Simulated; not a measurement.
# BH3ClOF: molecular dynamics (part 1 of 3)

System: BH3ClOF.
Method: RKS B3LYP-D4/def2-SVP.

It belongs to a series of runs on one base structure; here: dynamics from the highest image of the converged band. Figures and captions count atoms from 1; the log counts them from 0 in places.

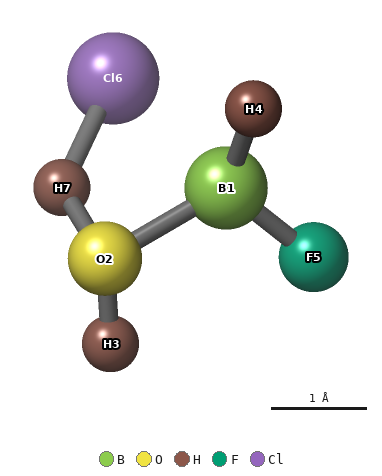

Fig. 1: The structure as given in the input (ball-and-stick view, seen at a tilt; atoms are numbered from 1 in the order of the input). Bond lengths as drawn: B–F 1.33 Å, B–H 1.19 Å, B–O 1.49 Å, Cl–H 1.57 Å and H–O 0.97 to 1.22 Å.

### The input
```yaml
crystal:
  periodic: [false, false, false]
  atoms:
    - { symbol: B, position_ang: [0.050421, 0.08996, 0.138249] }
    - { symbol: O, position_ang: [-0.079183, -0.051336, 1.619686] }
    - { symbol: H, position_ang: [-0.986183, -0.310757, 1.856795] }
    - { symbol: H, position_ang: [1.128239, -0.127068, -0.32975] }
    - { symbol: F, position_ang: [-1.073237, -0.198919, -0.511715] }
    - { symbol: Cl, position_ang: [0.099179, 2.315223, 0.560802] }
    - { symbol: H, position_ang: [-0.011638, 1.167595, 1.625433] }
basis:
  gaussian: { orbitals: def2-SVP }
hamiltonian:
  xc: b3lyp
  dispersion: d4
md:
  timestep: 0.5
  n_steps: 200
  ensemble: nve
  temperature: 100.0
  initial_velocities: maxwell_boltzmann
  seed: 10994
```

Command:
```bash
dft run input.yaml --threads 1 --pin off --max-ram 2048MiB --backend cpu --events-out ev --progress --plain --runs-dir out
```

### The program's output
```
Engine: dft, aarch64-unknown-linux-gnu
Functional definition: B3LYP
  parameter a0 = 0.2
  parameter ax = 0.72
  parameter ac = 0.81
  exchange = (1 - a0 - ax)*slater_x + ax*b88_x + a0*exact_x
  correlation = (1 - ac)*vwn_rpa_c + ac*lyp_c
784 factors; integrals over basis functions are off by at most 3.7e-4 eV
mean field evaluation 1: about -18003.0025 eV, gradient 4.5e1 eV
mean field evaluation 2: about -17999.1216 eV, gradient 6.6e1 eV
mean field evaluation 4: about -18006.2578 eV, gradient 1.8e0 eV
mean field evaluation 8: about -18006.2984 eV, gradient 3.2e-2 eV
mean field -18006.29840514 eV, -661.7192612816 hartree, gradient 1.1e-5 eV, S^2 0.000000; 0 other end points of the search recorded, 0 dependent functions left out
the calculation of the forces begins
reference -18006.29859865 eV, -661.7192683929 hartree; 21, 21 occupied and 54, 54 virtual orbitals, 784 factors
md step     0: t =     0.00 fs  T =   100.0 K  F+E_penalty+E_count = -18006.47277774 eV  E_kin = 0.064630 eV  conserved = -18006.40814774 eV  (25 SCF iters)
these checks for a lower state are left out or cut short: starts, cluster_reference, orbital_swaps, neighbouring_geometries, increment
784 factors; integrals over basis functions are off by at most 3.7e-4 eV
mean field evaluation 16: about -18006.2626 eV, gradient 6.0e-1 eV
mean field -18006.29731890 eV, -661.7192213628 hartree, gradient 9.5e-6 eV, S^2 0.000000; 0 other end points of the search recorded, 0 dependent functions left out
the calculation of the forces begins
reference -18006.29751220 eV, -661.7192284664 hartree; 21, 21 occupied and 54, 54 virtual orbitals, 784 factors
md step     1: t =     0.50 fs  T =    98.4 K  F+E_penalty+E_count = -18006.47174313 eV  E_kin = 0.063615 eV  conserved = -18006.40812825 eV  (25 SCF iters)
[... from here on the SCF iterations and repeated set-up lines of each step are left out, up to the last step ...]
md step     2: t =     1.00 fs  T =    94.4 K  F+E_penalty+E_count = -18006.46911134 eV  E_kin = 0.061031 eV  conserved = -18006.40808018 eV  (25 SCF iters)
md step     3: t =     1.50 fs  T =    89.1 K  F+E_penalty+E_count = -18006.46562180 eV  E_kin = 0.057597 eV  conserved = -18006.40802443 eV  (23 SCF iters)
md step     4: t =     2.00 fs  T =    83.8 K  F+E_penalty+E_count = -18006.46213251 eV  E_kin = 0.054146 eV  conserved = -18006.40798606 eV  (23 SCF iters)
md step     5: t =     2.50 fs  T =    79.3 K  F+E_penalty+E_count = -18006.45923748 eV  E_kin = 0.051257 eV  conserved = -18006.40798031 eV  (23 SCF iters)
md step     6: t =     3.00 fs  T =    75.9 K  F+E_penalty+E_count = -18006.45703428 eV  E_kin = 0.049030 eV  conserved = -18006.40800411 eV  (23 SCF iters)
md step     7: t =     3.50 fs  T =    72.9 K  F+E_penalty+E_count = -18006.45516914 eV  E_kin = 0.047130 eV  conserved = -18006.40803896 eV  (23 SCF iters)
md step     8: t =     4.00 fs  T =    69.7 K  F+E_penalty+E_count = -18006.45311557 eV  E_kin = 0.045052 eV  conserved = -18006.40806309 eV  (24 SCF iters)
md step     9: t =     4.50 fs  T =    65.7 K  F+E_penalty+E_count = -18006.45050752 eV  E_kin = 0.042444 eV  conserved = -18006.40806333 eV  (24 SCF iters)
md step    10: t =     5.00 fs  T =    60.8 K  F+E_penalty+E_count = -18006.44734490 eV  E_kin = 0.039304 eV  conserved = -18006.40804053 eV  (24 SCF iters)
md step    11: t =     5.50 fs  T =    55.7 K  F+E_penalty+E_count = -18006.44398942 eV  E_kin = 0.035984 eV  conserved = -18006.40800529 eV  (24 SCF iters)
md step    12: t =     6.00 fs  T =    51.1 K  F+E_penalty+E_count = -18006.44099349 eV  E_kin = 0.033020 eV  conserved = -18006.40797339 eV  (24 SCF iters)
md step    13: t =     6.50 fs  T =    47.8 K  F+E_penalty+E_count = -18006.43885761 eV  E_kin = 0.030900 eV  conserved = -18006.40795772 eV  (24 SCF iters)
md step    14: t =     7.00 fs  T =    46.2 K  F+E_penalty+E_count = -18006.43782739 eV  E_kin = 0.029863 eV  conserved = -18006.40796411 eV  (24 SCF iters)
md step    15: t =     7.50 fs  T =    46.1 K  F+E_penalty+E_count = -18006.43780149 eV  E_kin = 0.029812 eV  conserved = -18006.40798951 eV  (23 SCF iters)
md step    16: t =     8.00 fs  T =    47.0 K  F+E_penalty+E_count = -18006.43838106 eV  E_kin = 0.030358 eV  conserved = -18006.40802289 eV  (23 SCF iters)
md step    17: t =     8.50 fs  T =    48.0 K  F+E_penalty+E_count = -18006.43904527 eV  E_kin = 0.030996 eV  conserved = -18006.40804902 eV  (24 SCF iters)
md step    18: t =     9.00 fs  T =    48.5 K  F+E_penalty+E_count = -18006.43939030 eV  E_kin = 0.031336 eV  conserved = -18006.40805472 eV  (24 SCF iters)
md step    19: t =     9.50 fs  T =    48.4 K  F+E_penalty+E_count = -18006.43933113 eV  E_kin = 0.031295 eV  conserved = -18006.40803625 eV  (24 SCF iters)
md step    20: t =    10.00 fs  T =    48.2 K  F+E_penalty+E_count = -18006.43915521 eV  E_kin = 0.031152 eV  conserved = -18006.40800312 eV  (26 SCF iters)
md step    21: t =    10.50 fs  T =    48.6 K  F+E_penalty+E_count = -18006.43937242 eV  E_kin = 0.031398 eV  conserved = -18006.40797479 eV  (25 SCF iters)
md step    22: t =    11.00 fs  T =    50.2 K  F+E_penalty+E_count = -18006.44041642 eV  E_kin = 0.032446 eV  conserved = -18006.40796999 eV  (23 SCF iters)
md step    23: t =    11.50 fs  T =    53.2 K  F+E_penalty+E_count = -18006.44236266 eV  E_kin = 0.034369 eV  conserved = -18006.40799405 eV  (25 SCF iters)
md step    24: t =    12.00 fs  T =    57.0 K  F+E_penalty+E_count = -18006.44484702 eV  E_kin = 0.036812 eV  conserved = -18006.40803500 eV  (25 SCF iters)
md step    25: t =    12.50 fs  T =    60.6 K  F+E_penalty+E_count = -18006.44725013 eV  E_kin = 0.039180 eV  conserved = -18006.40807010 eV  (31 SCF iters)
md step    26: t =    13.00 fs  T =    63.4 K  F+E_penalty+E_count = -18006.44904466 eV  E_kin = 0.040965 eV  conserved = -18006.40807934 eV  (31 SCF iters)
md step    27: t =    13.50 fs  T =    65.1 K  F+E_penalty+E_count = -18006.45010378 eV  E_kin = 0.042048 eV  conserved = -18006.40805604 eV  (31 SCF iters)
md step    28: t =    14.00 fs  T =    66.2 K  F+E_penalty+E_count = -18006.45080876 eV  E_kin = 0.042800 eV  conserved = -18006.40800859 eV  (31 SCF iters)
md step    29: t =    14.50 fs  T =    68.0 K  F+E_penalty+E_count = -18006.45192044 eV  E_kin = 0.043965 eV  conserved = -18006.40795573 eV  (31 SCF iters)
md step    30: t =    15.00 fs  T =    71.8 K  F+E_penalty+E_count = -18006.45429263 eV  E_kin = 0.046375 eV  conserved = -18006.40791746 eV  (31 SCF iters)
md step    31: t =    15.50 fs  T =    78.4 K  F+E_penalty+E_count = -18006.45856001 eV  E_kin = 0.050653 eV  conserved = -18006.40790714 eV  (31 SCF iters)
md step    32: t =    16.00 fs  T =    88.2 K  F+E_penalty+E_count = -18006.46492194 eV  E_kin = 0.056994 eV  conserved = -18006.40792812 eV  (31 SCF iters)
md step    33: t =    16.50 fs  T =   100.8 K  F+E_penalty+E_count = -18006.47309233 eV  E_kin = 0.065120 eV  conserved = -18006.40797206 eV  (31 SCF iters)
md step    34: t =    17.00 fs  T =   115.1 K  F+E_penalty+E_count = -18006.48243446 eV  E_kin = 0.074414 eV  conserved = -18006.40802086 eV  (31 SCF iters)
md step    35: t =    17.50 fs  T =   130.3 K  F+E_penalty+E_count = -18006.49224012 eV  E_kin = 0.084186 eV  conserved = -18006.40805395 eV  (31 SCF iters)
md step    36: t =    18.00 fs  T =   145.4 K  F+E_penalty+E_count = -18006.50205132 eV  E_kin = 0.093995 eV  conserved = -18006.40805619 eV  (30 SCF iters)
md step    37: t =    18.50 fs  T =   160.7 K  F+E_penalty+E_count = -18006.51189100 eV  E_kin = 0.103865 eV  conserved = -18006.40802592 eV  (31 SCF iters)
md step    38: t =    19.00 fs  T =   176.9 K  F+E_penalty+E_count = -18006.52227821 eV  E_kin = 0.114300 eV  conserved = -18006.40797833 eV  (26 SCF iters)
md step    39: t =    19.50 fs  T =   195.0 K  F+E_penalty+E_count = -18006.53398909 eV  E_kin = 0.126051 eV  conserved = -18006.40793858 eV  (32 SCF iters, 3 dispersion substeps)
md step    40: t =    20.00 fs  T =   216.2 K  F+E_penalty+E_count = -18006.54766798 eV  E_kin = 0.139740 eV  conserved = -18006.40792818 eV  (31 SCF iters, 3 dispersion substeps)
md step    41: t =    20.50 fs  T =   240.7 K  F+E_penalty+E_count = -18006.56349910 eV  E_kin = 0.155547 eV  conserved = -18006.40795255 eV  (31 SCF iters, 3 dispersion substeps)
md step    42: t =    21.00 fs  T =   267.9 K  F+E_penalty+E_count = -18006.58112475 eV  E_kin = 0.173126 eV  conserved = -18006.40799838 eV  (31 SCF iters, 3 dispersion substeps)
md step    43: t =    21.50 fs  T =   296.8 K  F+E_penalty+E_count = -18006.59984268 eV  E_kin = 0.191798 eV  conserved = -18006.40804430 eV  (31 SCF iters, 3 dispersion substeps)
md step    44: t =    22.00 fs  T =   326.3 K  F+E_penalty+E_count = -18006.61893588 eV  E_kin = 0.210862 eV  conserved = -18006.40807357 eV  (30 SCF iters, 3 dispersion substeps)
md step    45: t =    22.50 fs  T =   355.6 K  F+E_penalty+E_count = -18006.63793624 eV  E_kin = 0.229854 eV  conserved = -18006.40808186 eV  (30 SCF iters, 3 dispersion substeps)
md step    46: t =    23.00 fs  T =   384.7 K  F+E_penalty+E_count = -18006.65670031 eV  E_kin = 0.248624 eV  conserved = -18006.40807663 eV  (30 SCF iters, 3 dispersion substeps)
md step    47: t =    23.50 fs  T =   413.5 K  F+E_penalty+E_count = -18006.67530385 eV  E_kin = 0.267234 eV  conserved = -18006.40806994 eV  (30 SCF iters, 3 dispersion substeps)
md step    48: t =    24.00 fs  T =   442.2 K  F+E_penalty+E_count = -18006.69385271 eV  E_kin = 0.285780 eV  conserved = -18006.40807246 eV  (31 SCF iters, 3 dispersion substeps)
md step    49: t =    24.50 fs  T =   470.7 K  F+E_penalty+E_count = -18006.71231553 eV  E_kin = 0.304227 eV  conserved = -18006.40808851 eV  (30 SCF iters, 3 dispersion substeps)
md step    50: t =    25.00 fs  T =   498.7 K  F+E_penalty+E_count = -18006.73045510 eV  E_kin = 0.322341 eV  conserved = -18006.40811431 eV  (30 SCF iters, 3 dispersion substeps)
md step    51: t =    25.50 fs  T =   525.7 K  F+E_penalty+E_count = -18006.74788664 eV  E_kin = 0.339747 eV  conserved = -18006.40813941 eV  (31 SCF iters, 3 dispersion substeps)
md step    52: t =    26.00 fs  T =   551.0 K  F+E_penalty+E_count = -18006.76424438 eV  E_kin = 0.356094 eV  conserved = -18006.40814997 eV  (30 SCF iters, 3 dispersion substeps)
md step    53: t =    26.50 fs  T =   574.4 K  F+E_penalty+E_count = -18006.77939581 eV  E_kin = 0.371260 eV  conserved = -18006.40813532 eV  (31 SCF iters, 3 dispersion substeps)
md step    54: t =    27.00 fs  T =   596.5 K  F+E_penalty+E_count = -18006.79360146 eV  E_kin = 0.385506 eV  conserved = -18006.40809562 eV  (30 SCF iters, 3 dispersion substeps)
md step    55: t =    27.50 fs  T =   618.1 K  F+E_penalty+E_count = -18006.80750693 eV  E_kin = 0.399462 eV  conserved = -18006.40804526 eV  (30 SCF iters, 3 dispersion substeps)
md step    56: t =    28.00 fs  T =   640.4 K  F+E_penalty+E_count = -18006.82191066 eV  E_kin = 0.413901 eV  conserved = -18006.40800956 eV  (26 SCF iters, 3 dispersion substeps)
md step    57: t =    28.50 fs  T =   664.3 K  F+E_penalty+E_count = -18006.83737188 eV  E_kin = 0.429360 eV  conserved = -18006.40801151 eV  (30 SCF iters, 3 dispersion substeps)
md step    58: t =    29.00 fs  T =   689.8 K  F+E_penalty+E_count = -18006.85386038 eV  E_kin = 0.445804 eV  conserved = -18006.40805657 eV  (30 SCF iters, 3 dispersion substeps)
md step    59: t =    29.50 fs  T =   715.7 K  F+E_penalty+E_count = -18006.87067527 eV  E_kin = 0.462548 eV  conserved = -18006.40812678 eV  (30 SCF iters, 3 dispersion substeps)
md step    60: t =    30.00 fs  T =   740.4 K  F+E_penalty+E_count = -18006.88671988 eV  E_kin = 0.478530 eV  conserved = -18006.40818946 eV  (30 SCF iters, 3 dispersion substeps)
md step    61: t =    30.50 fs  T =   762.5 K  F+E_penalty+E_count = -18006.90100088 eV  E_kin = 0.492786 eV  conserved = -18006.40821508 eV  (30 SCF iters, 3 dispersion substeps)
md step    62: t =    31.00 fs  T =   781.2 K  F+E_penalty+E_count = -18006.91308507 eV  E_kin = 0.504893 eV  conserved = -18006.40819162 eV  (30 SCF iters, 3 dispersion substeps)
md step    63: t =    31.50 fs  T =   797.1 K  F+E_penalty+E_count = -18006.92328962 eV  E_kin = 0.515160 eV  conserved = -18006.40812927 eV  (30 SCF iters, 3 dispersion substeps)
md step    64: t =    32.00 fs  T =   811.5 K  F+E_penalty+E_count = -18006.93253478 eV  E_kin = 0.524481 eV  conserved = -18006.40805382 eV  (30 SCF iters, 3 dispersion substeps)
md step    65: t =    32.50 fs  T =   826.2 K  F+E_penalty+E_count = -18006.94195167 eV  E_kin = 0.533957 eV  conserved = -18006.40799500 eV  (30 SCF iters, 3 dispersion substeps)
md step    66: t =    33.00 fs  T =   842.4 K  F+E_penalty+E_count = -18006.95242455 eV  E_kin = 0.544450 eV  conserved = -18006.40797496 eV  (30 SCF iters, 3 dispersion substeps)
md step    67: t =    33.50 fs  T =   860.7 K  F+E_penalty+E_count = -18006.96424908 eV  E_kin = 0.556249 eV  conserved = -18006.40800047 eV  (30 SCF iters, 3 dispersion substeps)
md step    68: t =    34.00 fs  T =   880.3 K  F+E_penalty+E_count = -18006.97702898 eV  E_kin = 0.568968 eV  conserved = -18006.40806079 eV  (30 SCF iters, 3 dispersion substeps)
md step    69: t =    34.50 fs  T =   900.1 K  F+E_penalty+E_count = -18006.98984413 eV  E_kin = 0.581712 eV  conserved = -18006.40813165 eV  (30 SCF iters, 3 dispersion substeps)
md step    70: t =    35.00 fs  T =   918.2 K  F+E_penalty+E_count = -18007.00162836 eV  E_kin = 0.593444 eV  conserved = -18006.40818435 eV  (30 SCF iters, 3 dispersion substeps)
md step    71: t =    35.50 fs  T =   933.6 K  F+E_penalty+E_count = -18007.01161125 eV  E_kin = 0.603413 eV  conserved = -18006.40819798 eV  (30 SCF iters, 3 dispersion substeps)
md step    72: t =    36.00 fs  T =   946.1 K  F+E_penalty+E_count = -18007.01963930 eV  E_kin = 0.611464 eV  conserved = -18006.40817484 eV  (30 SCF iters, 3 dispersion substeps)
md step    73: t =    36.50 fs  T =   956.3 K  F+E_penalty+E_count = -18007.02619071 eV  E_kin = 0.618069 eV  conserved = -18006.40812165 eV  (30 SCF iters, 3 dispersion substeps)
md step    74: t =    37.00 fs  T =   965.6 K  F+E_penalty+E_count = -18007.03213534 eV  E_kin = 0.624063 eV  conserved = -18006.40807195 eV  (25 SCF iters, 3 dispersion substeps)
md step    75: t =    37.50 fs  T =   975.1 K  F+E_penalty+E_count = -18007.03827753 eV  E_kin = 0.630229 eV  conserved = -18006.40804852 eV  (30 SCF iters, 3 dispersion substeps)
md step    76: t =    38.00 fs  T =   985.5 K  F+E_penalty+E_count = -18007.04500865 eV  E_kin = 0.636952 eV  conserved = -18006.40805636 eV  (31 SCF iters, 3 dispersion substeps)
md step    77: t =    38.50 fs  T =   996.7 K  F+E_penalty+E_count = -18007.05222675 eV  E_kin = 0.644145 eV  conserved = -18006.40808204 eV  (31 SCF iters, 3 dispersion substeps)
md step    78: t =    39.00 fs  T =  1007.9 K  F+E_penalty+E_count = -18007.05953339 eV  E_kin = 0.651428 eV  conserved = -18006.40810568 eV  (31 SCF iters, 3 dispersion substeps)
md step    79: t =    39.50 fs  T =  1018.8 K  F+E_penalty+E_count = -18007.06653686 eV  E_kin = 0.658423 eV  conserved = -18006.40811399 eV  (31 SCF iters, 3 dispersion substeps)
md step    80: t =    40.00 fs  T =  1028.9 K  F+E_penalty+E_count = -18007.07306303 eV  E_kin = 0.664957 eV  conserved = -18006.40810602 eV  (31 SCF iters, 3 dispersion substeps)
md step    81: t =    40.50 fs  T =  1038.4 K  F+E_penalty+E_count = -18007.07917854 eV  E_kin = 0.671088 eV  conserved = -18006.40809055 eV  (31 SCF iters, 3 dispersion substeps)
md step    82: t =    41.00 fs  T =  1047.5 K  F+E_penalty+E_count = -18007.08506385 eV  E_kin = 0.676985 eV  conserved = -18006.40807869 eV  (31 SCF iters, 3 dispersion substeps)
md step    83: t =    41.50 fs  T =  1056.4 K  F+E_penalty+E_count = -18007.09084491 eV  E_kin = 0.682768 eV  conserved = -18006.40807740 eV  (31 SCF iters, 3 dispersion substeps)
md step    84: t =    42.00 fs  T =  1065.1 K  F+E_penalty+E_count = -18007.09648457 eV  E_kin = 0.688398 eV  conserved = -18006.40808660 eV  (31 SCF iters, 3 dispersion substeps)
md step    85: t =    42.50 fs  T =  1073.3 K  F+E_penalty+E_count = -18007.10178373 eV  E_kin = 0.693684 eV  conserved = -18006.40809965 eV  (30 SCF iters, 3 dispersion substeps)
md step    86: t =    43.00 fs  T =  1080.6 K  F+E_penalty+E_count = -18007.10648767 eV  E_kin = 0.698382 eV  conserved = -18006.40810601 eV  (31 SCF iters, 3 dispersion substeps)
md step    87: t =    43.50 fs  T =  1086.7 K  F+E_penalty+E_count = -18007.11045307 eV  E_kin = 0.702357 eV  conserved = -18006.40809597 eV  (31 SCF iters, 3 dispersion substeps)
md step    88: t =    44.00 fs  T =  1092.0 K  F+E_penalty+E_count = -18007.11380395 eV  E_kin = 0.705739 eV  conserved = -18006.40806541 eV  (31 SCF iters, 3 dispersion substeps)
md step    89: t =    44.50 fs  T =  1097.0 K  F+E_penalty+E_count = -18007.11699584 eV  E_kin = 0.708976 eV  conserved = -18006.40802009 eV  (31 SCF iters, 3 dispersion substeps)
md step    90: t =    45.00 fs  T =  1102.8 K  F+E_penalty+E_count = -18007.12072179 eV  E_kin = 0.712745 eV  conserved = -18006.40797645 eV  (31 SCF iters, 3 dispersion substeps)
```

Run time: the B3LYP-D4/def2-SVP dynamics run behind this (7 atoms in its input) took 8.5 min on one thread of Arm Neoverse V1, with a peak memory of 0.16 GiB. The host was shared with other jobs. The program was a development build.
